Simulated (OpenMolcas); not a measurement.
# One shape, several levels: singlet [NO2]+

Wanted: a comparison of 5 runs (HF/STO-3G, B2PLYP/STO-3G, B3LYP/STO-3G, PBE0/STO-3G, MP2/STO-3G) of singlet [NO2]+. 

The calculation is run with OpenMolcas 26.06.

1 further run of the same task is left out (for a known fault of the program).

### 1 The structure to begin with

The species is [NO2]+ (3 atoms), meant as a singlet with charge +1. SMILES of the parent species: `[O]N=O`. Geometry: relaxed at GFN2-xTB. That shape belongs to the parent species and isn't relaxed for this state.

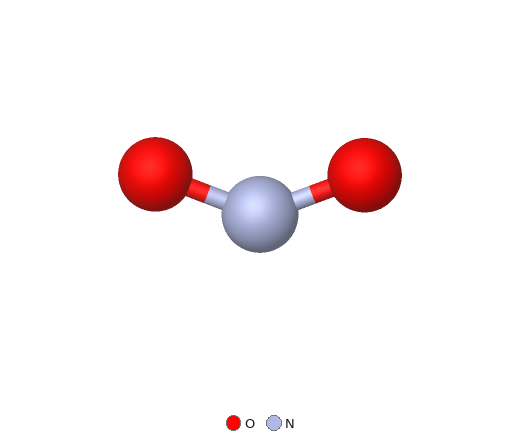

The structure, seen from a chosen angle (oxygen red, nitrogen light blue).

### 2 The energy at HF/STO-3G (run 1)

The input, calc.inp:

```
>>> EXPORT MOLCAS_PRINT=2
&GATEWAY
BasLib=$CurrDir
Coord
3
angstrom
O        0.201690      -1.092400      -0.004860
N       -0.247880      -0.008390      -0.136210
O        0.046180       1.100790       0.141070
Basis=STO-3G
Group=NoSym
&SEWARD
&SCF
Charge=1
Thresholds=1e-10 1e-07 1e-07 1e-05
PrOrbitals=1 1
```

The basis set STO-3G is read from a file made from the Basis Set Exchange's data (not shown).

Launch:

```console
export MOLCAS_MEM=1860
pymolcas calc.inp > calc.log
```

The log of the run:

```text
--- Start Module: gateway ---
[...]
--- Stop Module: gateway /rc=_RC_ALL_IS_WELL_ ---
--- Start Module: seward ---
[...]
      Basis functions           15
--- Stop Module: seward /rc=_RC_ALL_IS_WELL_ ---
--- Start Module: scf ---
[...]
       Convergence after  22 Iterations
[...]
::    Total SCF energy                               -200.9216705190
[...]
      Total spin, S                                     0.0000000000
[...]
      Total electronic charge=   22.000000
      Total            charge=    1.000000
[...]
      Dipole Moment (debye):
      Origin of the operator (angstrom)=    0.0107    0.0004    0.0059
                   X= -4.6227E-01               Y= -1.5321E-02               Z= -2.5398E-01           Total=  5.2767E-01
      Center of Charge (angstrom)
[...]
--- Stop Module: scf /rc=_RC_ALL_IS_WELL_ ---
[...]
```

Wall time 1.7 s (1 thread of Arm Neoverse V1, shared host); peak memory 0.37 GiB.

### 3 The energy at B2PLYP/STO-3G (run 2)

The input, calc.input:

```
* NO2 Kohn-Sham DFT
>>> EXPORT MOLCAS_PRINT=2

&gateway
  baslib=$CurrDir
  coord
  3
  angstrom
  O        0.201690      -1.092400      -0.004860
  N       -0.247880      -0.008390      -0.136210
  O        0.046180       1.100790       0.141070
  basis=STO-3G
  group=NoSym

&seward
  gridinput
  Grid=UltraFine
  End of Grid

&scf
  charge=1
  ksdft=B2PLYP_SCF
  thresholds=1e-10 1e-07 1e-07 1e-05
  prorbitals=1 1

&mbpt2
  frozen=3
```

The basis set STO-3G is read from a file made from the Basis Set Exchange's data (not shown).

Launch:

```console
export MOLCAS_MEM=1860
pymolcas calc.input > calc.log
```

The log of the run:

```text
--- Start Module: gateway ---
[...]
--- Stop Module: gateway /rc=_RC_ALL_IS_WELL_ ---
[...]
      Basis functions           15
[...]
--- Start Module: scf ---
[...]
       Convergence after  18 Iterations
[...]
::    Total KS-DFT energy                            -201.5762069055
[...]
      Total spin, S                                     0.0000000000
[...]
      Total electronic charge=   22.000000
      Total            charge=    1.000000
[...]
      Dipole Moment (debye):
      Origin of the operator (angstrom)=    0.0107    0.0004    0.0059
                   X= -3.2449E-01               Y= -1.0732E-02               Z= -1.7829E-01           Total=  3.7040E-01
      Center of Charge (angstrom)
[...]
--- Stop Module: scf /rc=_RC_ALL_IS_WELL_ ---
[...]
--- Start Module: mbpt2 ---
[...]
 ###    WARNING: MP2 implementation intended for RHF references only         ###
 ###############################################################################
MBPT2 WARNING: Reference function according to RunFile:KS-DFT
I'll assume you know what you're doing and continue
WARNING!
Default frozen orbitals as non valence orbitals is overwritten by user input.
Default values:   3
[...]
       Reference weight ( Cref**2 )         =        0.70169
::    Total MBPT2 energy                             -202.0329474333
[...]
      Total MBPT2 calculations                           0.03      0.03
--- Stop Module: mbpt2 /rc=_RC_ALL_IS_WELL_ ---
[...]
```

Run time: 4.2 s. Hardware: 1 thread of Arm Neoverse V1, shared host; peak memory 0.37 GiB.

Run 3 isn't shown in full; the table further down has it.

### 4 A single-point energy at PBE0/STO-3G (run 4)

The input, calc.input:

```
* NO2 Kohn-Sham DFT

&GATEWAY
  BasLib=$CurrDir
  Coord
  3
  angstrom
  O        0.201690      -1.092400      -0.004860
  N       -0.247880      -0.008390      -0.136210
  O        0.046180       1.100790       0.141070
  Basis=STO-3G
  Group=NoSym

&SEWARD
  GridInput
  Grid=UltraFine
  End of Grid

&SCF
  Charge=1
  KSDFT=PBE0
  Thresholds=1e-10 1e-07 1e-07 1e-05
  PrOrbitals=1 1
```

The basis set STO-3G is read from a file made from the Basis Set Exchange's data (not shown).

Launch:

```console
export MOLCAS_MEM=1860
pymolcas calc.input > calc.log
```

The log of the run:

```text
--- Start Module: gateway ---
[...]
--- Stop Module: gateway /rc=_RC_ALL_IS_WELL_ ---
--- Start Module: seward ---
[...]
      Basis functions           15
--- Stop Module: seward /rc=_RC_ALL_IS_WELL_ ---
--- Start Module: scf ---
[...]
       Convergence after  16 Iterations
[...]
::    Total KS-DFT energy                            -201.7358138319
[...]
      Total spin, S                                     0.0000000000
[...]
      Total electronic charge=   22.000000
      Total            charge=    1.000000
[...]
      Dipole Moment (debye):
      Origin of the operator (angstrom)=    0.0107    0.0004    0.0059
                   X= -2.4703E-01               Y= -8.2695E-03               Z= -1.3574E-01           Total=  2.8199E-01
      Center of Charge (angstrom)
[...]
--- Stop Module: scf /rc=_RC_ALL_IS_WELL_ ---
[...]
```

Run time: 3.9 s. Hardware: 1 thread of Arm Neoverse V1, shared host; peak memory 0.37 GiB.

### 5 A single-point energy at MP2/STO-3G (run 5)

The input, calc.input:

```
&GATEWAY
BASLIB=$CurrDir
COORD
3
angstrom
O        0.201690      -1.092400      -0.004860
N       -0.247880      -0.008390      -0.136210
O        0.046180       1.100790       0.141070
BASIS=STO-3G
GROUP=NoSym
&SEWARD
&SCF
CHARGE=1
THRESHOLDS=1e-10 1e-07 1e-07 1e-05
PRORBITALS=1 1
&MBPT2
FROZEN=3
```

The basis set STO-3G is read from a file made from the Basis Set Exchange's data (not shown).

Launch:

```console
export MOLCAS_MEM=1860
pymolcas calc.input > calc.log
```

The log of the run:

```text
--- Start Module: gateway ---
[...]
--- Stop Module: gateway /rc=_RC_ALL_IS_WELL_ ---
[...]
      Basis functions           15
[...]
--- Start Module: scf ---
[...]
       Convergence after  22 Iterations
[...]
::    Total SCF energy                               -200.9216705190
[...]
      Total spin, S                                     0.0000000000
[...]
      Total electronic charge=   22.000000
      Total            charge=    1.000000
[...]
      Dipole Moment (debye):
      Origin of the operator (angstrom)=    0.0107    0.0004    0.0059
                   X= -4.6227E-01               Y= -1.5321E-02               Z= -2.5398E-01           Total=  5.2767E-01
      Center of Charge (angstrom)
[...]
--- Stop Module: scf /rc=_RC_ALL_IS_WELL_ ---
--- Start Module: mbpt2 ---
[...]
WARNING!
Default frozen orbitals as non valence orbitals is overwritten by user input.
Default values:   3
[...]
       Reference weight ( Cref**2 )         =        0.83604
::    Total MBPT2 energy                             -201.2333935683
[...]
      Total MBPT2 calculations                           0.01      0.03
--- Stop Module: mbpt2 /rc=_RC_ALL_IS_WELL_ ---
[...]
```

Run time: 1.8 s. Hardware: 1 thread of Arm Neoverse V1, shared host; peak memory 0.37 GiB.

### 6 The series

| run | level | frozen core orbitals | integration grid | energy (Eh) | HOMO energy (eV) | LUMO energy (eV) | HOMO–LUMO gap (eV) | wall time |
| --- | --- | --- | --- | --- | --- | --- | --- | --- |
| 1 | HF/STO-3G | – | – | -200.921671 | -22.98 | -9.05 | 13.93 | 1.7 s |
| 2 | B2PLYP/STO-3G | 3 | UltraFine | -201.699527 | -20.77 | -11.99 | 8.78 | 4.2 s |
| 3 | B3LYP/STO-3G | – | UltraFine | -201.900415 | -19.20 | -13.92 | 5.28 | 3.9 s |
| 4 | PBE0/STO-3G | – | UltraFine | -201.735814 | -19.44 | -13.65 | 5.79 | 3.9 s |
| 5 | MP2/STO-3G | 3 | – | -201.233394 | -22.98 | -9.05 | 13.93 | 1.8 s |

### 7 Summary of results

```
                                          quantity          value
                               run 5: total energy  -201.23339 Eh
        run 5: HOMO energy (Hartree–Fock orbitals)      -22.98 eV
        run 5: LUMO energy (Hartree–Fock orbitals)       -9.05 eV
      run 5: HOMO–LUMO gap (Hartree–Fock orbitals)       13.93 eV
run 5: correlation energy (3 core orbitals frozen)     -311.7 mEh
```

Over runs 1, 2, 3, 4 the HOMO–LUMO gap runs from 5.28 eV (B3LYP/STO-3G) to 13.93 eV (HF/STO-3G). Exact exchange widens orbital gaps. For B2PLYP the log adds the whole second-order term; the table takes 0.27 of it, as the functional is defined. Totals of different functionals can't be ranked against each other. In runs 1, 2, 3, 4, 5 the basis is minimal, so the values are rough. All runs together took 16 s, the longest 4.2 s.
